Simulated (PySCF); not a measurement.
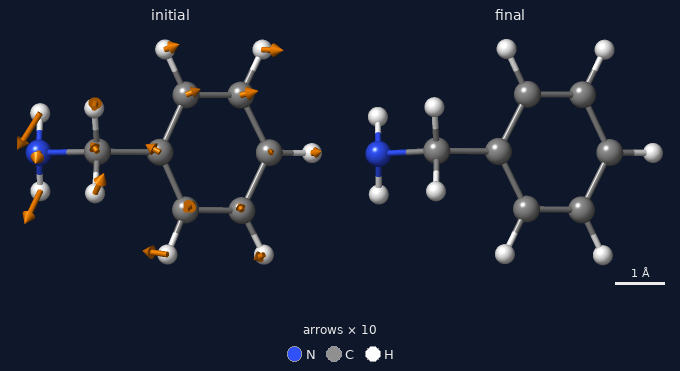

The structure of C$_{7}$H$_{9}$N before (left) and after (right) a relaxation, at one scale. The orange arrows give the displacements, 10 times their true length.

The picture is a ball-and-stick view, seen at a tilt.

The start comes from GFN2-xTB. Its atoms were then displaced at random by about 0.01 Å.

Theory: PBE0-D3(BJ)/def2-TZVP geometry optimisation, gas phase in PySCF. 

> Describe what moved and what it gained.

Over 9 geometry steps the energy falls by 15.8 kJ/mol. The atom that moves furthest after the best rigid fit is an H atom (0.093 Å). Largest moves by element: H 0.093 Å, C 0.044 Å, N 0.043 Å. Among the contacts that change: C–H 1.050 → 1.086 Å, C–C 1.421 → 1.386 Å, C–N 1.493 → 1.459 Å, H–N 0.983 → 1.014 Å. Among the angles between lasting bonds that change: C–C–H 123.9° → 119.3°, C–C–C 122.0° → 118.3°, C–C–H 117.2° → 119.7°. The run took 6.5 min on 2 threads of Intel(R) Xeon(R) Processor @ 2.70GHz (shared host).
